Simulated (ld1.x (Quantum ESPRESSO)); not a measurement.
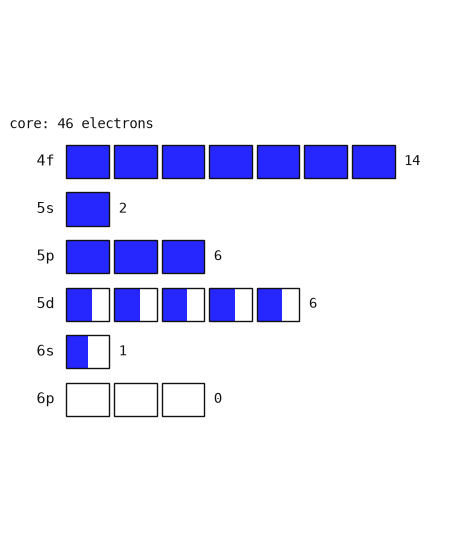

**Figure 1.** The valence shells of the reference configuration: a box for each of the 2l + 1 orbitals, shaded by the share of the shell that is filled, with the electron count at the right.

# Run report: Re, pseudopotential generation

- system: rhenium (Re, Z = 75), core [Kr] 4d10, reference valence 4f14 5s2 5p6 5d6 6s1 6p0, valence charge 29.
- method: ultrasoft potential, LDA (PZ), scalar-relativistic, made with ld1.x (Quantum ESPRESSO) 7.5

**The input**
```
 &input
   title='Re', zed=75., rel=1, dft='PZ', iswitch=3,
   config='[Xe] 4f14 5d6 6s1 6p0',
   nld=4, rlderiv=2.85, eminld=-8.0, emaxld=5.0, deld=0.04
 /
 &inputp
   pseudotype=3, tm=.true., lloc=-1, rcloc=1.25,
   nlcc=.true.,
   file_pseudopw='Re.UPF', file_wfcaegen='ae.wfc', file_wfcncgen='nc.wfc', file_beta='beta', file_chi='chi', file_wfcusgen='us.wfc'
 /
8
5S  1  0   2.00   0.00  1.50  1.65  0.0
6S  2  0   1.00   0.00  1.50  1.65  0.0
5P  2  1   6.00   0.00  1.95  2.50  0.0
6P  3  1   0.00   0.00  1.95  2.50  0.0
5D  3  2   6.00   0.00  2.25  2.60  0.0
5D  3  2   0.00   0.10  2.25  2.60  0.0
4F  4  3  14.00   0.00  0.45  0.55  0.0
4F  4  3   0.00   0.05  0.45  0.55  0.0
 &test
   configts(1)='4f14 5s2 5p6 5d6 6s1 6p0'
 /
```

Command:
```bash
ld1.x < Re.in > Re.out
```

**The program's output**
```
     Program LD1 v.7.5
     --------------------------- All-electron run ----------------------------

     Re
     scalar relativistic calculation

     atomic number is 75.00
     dft =PZ   lsd =0 sic =0 latt =0  beta=0.20 tr2=1.0E-14
     Exchange-correlation= PZ
                           (   1   1   0   0   0   0   0)
     mesh =1275 r(mesh) = 100.23444 a.u. xmin = -7.00 dx = 0.01250
     1 Ry =  13.60569312 eV, c = 137.03599908

     n l     nl                  e(Ry)          e(Ha)          e(eV)
     1 0     1S 1( 2.00)     -5262.9255     -2631.4628    -71605.7499
     2 0     2S 1( 2.00)      -912.4446      -456.2223    -12414.4417
     2 1     2P 1( 6.00)      -796.5211      -398.2605    -10837.2213
     3 0     3S 1( 2.00)      -211.0905      -105.5453     -2872.0332
     3 1     3P 1( 6.00)      -176.9158       -88.4579     -2407.0622
     4 0     4S 1( 2.00)       -43.8755       -21.9377      -596.9560
     4 1     4P 1( 6.00)       -32.6618       -16.3309      -444.3864
     3 2     3D 1(10.00)      -138.1186       -69.0593     -1879.1990
     5 0     5S 1( 2.00)        -6.1283        -3.0641       -83.3798
     5 1     5P 1( 6.00)        -3.3233        -1.6617       -45.2161
     4 2     4D 1(10.00)       -18.5947        -9.2974      -252.9941
     4 3     4F 1(14.00)        -2.9707        -1.4853       -40.4182
     5 2     5D 1( 6.00)        -0.3102        -0.1551        -4.2208
     6 0     6S 1( 1.00)        -0.4077        -0.2038        -5.5466
     6 1     6P 1( 0.00)        -0.0871        -0.0435        -1.1847

     final scf error:  6.5E-15 reached in  31 iterations

     Etot =  -33365.144784 Ry,  -16682.572392 Ha, -453955.920930 eV

     Ekin =   36869.320048 Ry,   18434.660024 Ha,  501632.654226 eV
     Encl =  -82627.527448 Ry,  -41313.763724 Ha,-1124204.781973 eV
     Eh   =   13034.817800 Ry,    6517.408900 Ha,  177347.730907 eV
     Exc  =    -641.755184 Ry,    -320.877592 Ha,   -8731.524090 eV

     normalization and overlap integrals

     s(1S/1S) =  1.000000  <r> =   0.0180  <r2> =    0.0004  r(max) =   0.0112
     s(2S/2S) =  1.000000  <r> =   0.0763  <r2> =    0.0069  r(max) =   0.0644
     s(2P/2P) =  1.000000  <r> =   0.0684  <r2> =    0.0057  r(max) =   0.0527
     s(3S/3S) =  1.000000  <r> =   0.1976  <r2> =    0.0446  r(max) =   0.1818
     s(3P/3P) =  1.000000  <r> =   0.1980  <r2> =    0.0455  r(max) =   0.1795
     s(4S/4S) =  1.000000  <r> =   0.4408  <r2> =    0.2194  r(max) =   0.4148
     s(4P/4P) =  1.000000  <r> =   0.4689  <r2> =    0.2501  r(max) =   0.4306
     s(3D/3D) =  1.000000  <r> =   0.1793  <r2> =    0.0377  r(max) =   0.1470
     s(5S/5S) =  1.000000  <r> =   1.0363  <r2> =    1.2072  r(max) =   0.9347
     s(5P/5P) =  1.000000  <r> =   1.2125  <r2> =    1.6693  r(max) =   1.0592
     s(4D/4D) =  1.000000  <r> =   0.5002  <r2> =    0.2899  r(max) =   0.4415
     s(4F/4F) =  1.000000  <r> =   0.5808  <r2> =    0.4201  r(max) =   0.4148
     s(5D/5D) =  1.000000  <r> =   2.0266  <r2> =    5.0797  r(max) =   1.4478
     s(6S/6S) =  1.000000  <r> =   3.1482  <r2> =   11.3634  r(max) =   2.6052
     s(6P/6P) =  1.000000  <r> =   4.8900  <r2> =   28.2822  r(max) =   3.7906

     ------------------------ End of All-electron run ------------------------

     --------------------- Generating US pseudopotential ---------------------

      Generating local potential from pseudized AE potential:
      Matching radius rcloc =   1.2500

      Local pseudo, rcloc= 1.262 Estimated cut-off energy=    15.78 Ry

      Computing core charge for nlcc:

       r > 0.30 : true rho core
       r < 0.30 : rho core = a sin(br)/r    a= 166.42  b=   6.83

      Integrated core pseudo-charge :  23.86

      Wfc   5S  rcut= 1.503  Using Troullier-Martins method
      Wfc-us  5S rcutus= 1.661  Estimated cut-off energy=    20.06 Ry

      Wfc   6S  rcut= 1.503  Using Troullier-Martins method
      Wfc-us  6S rcutus= 1.661  Estimated cut-off energy=    40.26 Ry

      Wfc   5P  rcut= 1.930  Using Troullier-Martins method
      Wfc-us  5P rcutus= 2.478  Estimated cut-off energy=    14.57 Ry

      Wfc   6P  rcut= 1.930  Using Troullier-Martins method
      Wfc-us  6P rcutus= 2.478  Estimated cut-off energy=    11.10 Ry

      Wfc   5D  rcut= 2.242  Using Troullier-Martins method
      Wfc-us  5D rcutus= 2.605  Estimated cut-off energy=    17.19 Ry

      Wfc   5D  rcut= 2.242  Using Troullier-Martins method
      Wfc-us  5D rcutus= 2.605  Estimated cut-off energy=    21.19 Ry

      Wfc   4F  rcut= 0.453  Using Troullier-Martins method
      Wfc-us  4F rcutus= 0.553  Estimated cut-off energy=   507.05 Ry

      Wfc   4F  rcut= 0.453  Using Troullier-Martins method
      Wfc-us  4F rcutus= 0.553  Estimated cut-off energy=   517.45 Ry

       Warning: n=2, l=1 expected 0 nodes, found 2
       Setting wfc to zero for this iteration
       (This warning will only be printed once per wavefunction)

       Zero norm: self consistency problem; state:  3 (l=  1, j=0.0)

     ------------------- End of pseudopotential generation -------------------

     --------------------------- All-electron run ----------------------------

     Re
     scalar relativistic calculation

     atomic number is 75.00
     dft =PZ   lsd =0 sic =0 latt =0  beta=0.20 tr2=1.0E-14
     Exchange-correlation= PZ
                           (   1   1   0   0   0   0   0)
     mesh =1275 r(mesh) = 100.23444 a.u. xmin = -7.00 dx = 0.01250
     1 Ry =  13.60569312 eV, c = 137.03599908

     n l     nl                  e(Ry)          e(Ha)          e(eV)
     1 0     1S 1( 2.00)     -5262.9255     -2631.4628    -71605.7499
     2 0     2S 1( 2.00)      -912.4446      -456.2223    -12414.4417
     2 1     2P 1( 6.00)      -796.5211      -398.2605    -10837.2213
     3 0     3S 1( 2.00)      -211.0905      -105.5453     -2872.0332
     3 1     3P 1( 6.00)      -176.9158       -88.4579     -2407.0622
     4 0     4S 1( 2.00)       -43.8755       -21.9377      -596.9560
     4 1     4P 1( 6.00)       -32.6618       -16.3309      -444.3864
     3 2     3D 1(10.00)      -138.1186       -69.0593     -1879.1990
     5 0     5S 1( 2.00)        -6.1283        -3.0641       -83.3798
     5 1     5P 1( 6.00)        -3.3233        -1.6617       -45.2161
     4 2     4D 1(10.00)       -18.5947        -9.2974      -252.9941
     4 3     4F 1(14.00)        -2.9707        -1.4853       -40.4182
     5 2     5D 1( 6.00)        -0.3102        -0.1551        -4.2208
     6 0     6S 1( 1.00)        -0.4077        -0.2038        -5.5466
     6 1     6P 1( 0.00)        -0.0871        -0.0435        -1.1847

     final scf error:  6.5E-15 reached in  31 iterations

     Etot =  -33365.144784 Ry,  -16682.572392 Ha, -453955.920930 eV

     Ekin =   36869.320048 Ry,   18434.660024 Ha,  501632.654226 eV
     Encl =  -82627.527448 Ry,  -41313.763724 Ha,-1124204.781973 eV
     Eh   =   13034.817800 Ry,    6517.408900 Ha,  177347.730907 eV
     Exc  =    -641.755184 Ry,    -320.877592 Ha,   -8731.524090 eV

     normalization and overlap integrals

     s(1S/1S) =  1.000000  <r> =   0.0180  <r2> =    0.0004  r(max) =   0.0112
     s(2S/2S) =  1.000000  <r> =   0.0763  <r2> =    0.0069  r(max) =   0.0644
     s(2P/2P) =  1.000000  <r> =   0.0684  <r2> =    0.0057  r(max) =   0.0527
     s(3S/3S) =  1.000000  <r> =   0.1976  <r2> =    0.0446  r(max) =   0.1818
     s(3P/3P) =  1.000000  <r> =   0.1980  <r2> =    0.0455  r(max) =   0.1795
     s(4S/4S) =  1.000000  <r> =   0.4408  <r2> =    0.2194  r(max) =   0.4148
     s(4P/4P) =  1.000000  <r> =   0.4689  <r2> =    0.2501  r(max) =   0.4306
     s(3D/3D) =  1.000000  <r> =   0.1793  <r2> =    0.0377  r(max) =   0.1470
     s(5S/5S) =  1.000000  <r> =   1.0363  <r2> =    1.2072  r(max) =   0.9347
     s(5P/5P) =  1.000000  <r> =   1.2125  <r2> =    1.6693  r(max) =   1.0592
     s(4D/4D) =  1.000000  <r> =   0.5002  <r2> =    0.2899  r(max) =   0.4415
     s(4F/4F) =  1.000000  <r> =   0.5808  <r2> =    0.4201  r(max) =   0.4148
     s(5D/5D) =  1.000000  <r> =   2.0266  <r2> =    5.0797  r(max) =   1.4478
     s(6S/6S) =  1.000000  <r> =   3.1482  <r2> =   11.3634  r(max) =   2.6052
     s(6P/6P) =  1.000000  <r> =   4.8900  <r2> =   28.2822  r(max) =   3.7906

     ------------------------ End of All-electron run ------------------------

     Computing logarithmic derivative in   2.86132
       Zero norm: self consistency problem; state:  3 (l=  1, j=0.0)

       Warning: n=2, l=0 expected 1 nodes, found 0
       Setting wfc to zero for this iteration
       (This warning will only be printed once per wavefunction)

       Zero norm: self consistency problem; state:  5 (l=  0, j=0.0)

       Warning: n=4, l=3 expected 0 nodes, found 1
       Setting wfc to zero for this iteration
       (This warning will only be printed once per wavefunction)

       Zero norm: self consistency problem; state:  1 (l=  3, j=0.0)

       Warning: n=1, l=0 expected 0 nodes, found 1
       Setting wfc to zero for this iteration
       (This warning will only be printed once per wavefunction)

       Zero norm: self consistency problem; state:  2 (l=  0, j=0.0)
       Zero norm: self consistency problem; state:  1 (l=  3, j=0.0)
       Zero norm: self consistency problem; state:  2 (l=  0, j=0.0)
       Zero norm: self consistency problem; state:  3 (l=  1, j=0.0)

       Warning: n=3, l=2 expected 0 nodes, found 6
       Setting wfc to zero for this iteration
       (This warning will only be printed once per wavefunction)

       Zero norm: self consistency problem; state:  4 (l=  2, j=0.0)
       Zero norm: self consistency problem; state:  5 (l=  0, j=0.0)
       Zero norm: self consistency problem; state:  1 (l=  3, j=0.0)
       Zero norm: self consistency problem; state:  2 (l=  0, j=0.0)
       Zero norm: self consistency problem; state:  3 (l=  1, j=0.0)
       Zero norm: self consistency problem; state:  4 (l=  2, j=0.0)
       Zero norm: self consistency problem; state:  5 (l=  0, j=0.0)
       Zero norm: self consistency problem; state:  1 (l=  3, j=0.0)
       Zero norm: self consistency problem; state:  2 (l=  0, j=0.0)
       Zero norm: self consistency problem; state:  3 (l=  1, j=0.0)
       Zero norm: self consistency problem; state:  4 (l=  2, j=0.0)
       Zero norm: self consistency problem; state:  5 (l=  0, j=0.0)
       Zero norm: self consistency problem; state:  1 (l=  3, j=0.0)
       Zero norm: self consistency problem; state:  2 (l=  0, j=0.0)
       Zero norm: self consistency problem; state:  3 (l=  1, j=0.0)
       Zero norm: self consistency problem; state:  4 (l=  2, j=0.0)
       Zero norm: self consistency problem; state:  5 (l=  0, j=0.0)

 %%%%%%%%%%%%%%%%%%%%%%%%%%%%%%%%%%%%%%%%%%%%%%%%%%%%%%%%%%%%%%%%%%%%%%%%%%%%%%
     Error in routine run_pseudo (1):
     Errors in PS-KS equation
 %%%%%%%%%%%%%%%%%%%%%%%%%%%%%%%%%%%%%%%%%%%%%%%%%%%%%%%%%%%%%%%%%%%%%%%%%%%%%%

     stopping ...
```

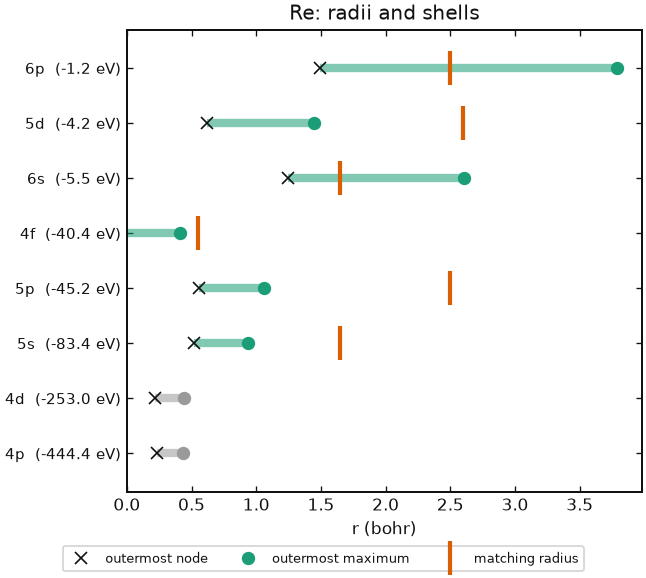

**Figure 2.** Outer shells of the all-electron reference atom: each bar runs from the outermost node (or the nucleus) to the outermost maximum of u(r); the tick is the radius chosen for the pseudo-wave. Shells without a tick have no pseudo-wave of their own. Levels, nodes and maxima are from ld1.x, scalar-relativistic.

- Radii against the shells: 5s: 1.65 bohr, outside the maximum; 5p: 2.50 bohr, outside the maximum; 4f: 0.55 bohr, outside the maximum; 6s: 1.65 bohr, between node and maximum; 5d: 2.60 bohr, outside the maximum; 6p: 2.50 bohr, between node and maximum.

**Outcome**

```
 quantity                      value
  outcome        ended with an error
 hardware  1 CPU thread, shared host
wall time                      1.7 s
```

**Diagnosis**

The generator stopped with the message “run_pseudo: Errors in PS-KS equation”. In words: the pseudo-atom solver did not find the valence states with the expected number of nodes, which is the usual sign of a ghost state.
